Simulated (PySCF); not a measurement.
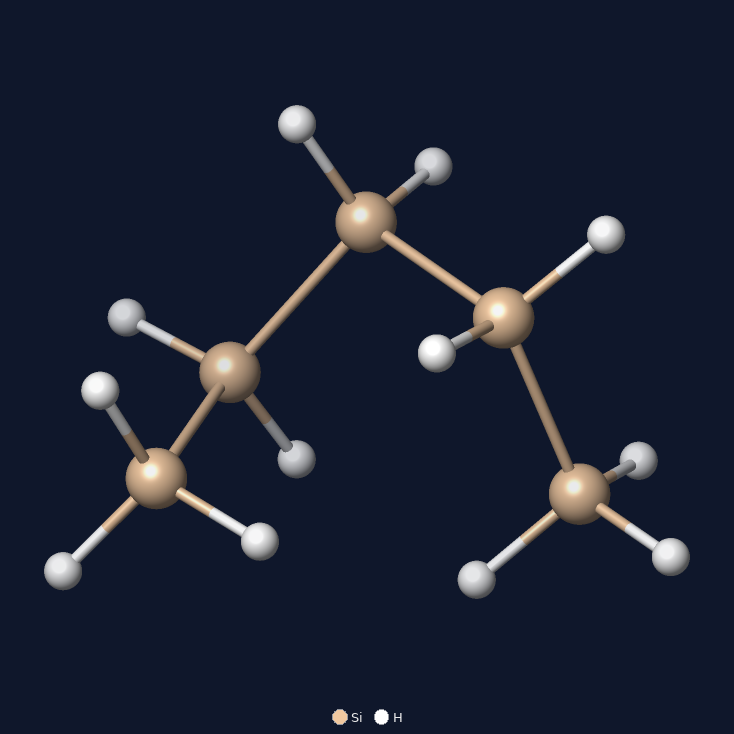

The picture comes from a calculation with PySCF.

A ball-and-stick model of a molecule. Every bond is drawn as one stick, whatever its order.

Which formula does it have?

Answer. Si5H12, 17 atoms: 5 silicon and 12 hydrogen.

Does it have rings?

Answer. It has no ring.

Give a SMILES string for it.

Answer. [SiH3][SiH2][SiH2][SiH2][SiH3]

The PBE0-D3(BJ)/def2-SVP geometry optimisation behind this (17 atoms in its input) needed 5.1 min on one thread of Intel Xeon at 2.7 GHz, with a peak memory of 0.62 GiB. The host was shared, so the time is rough.
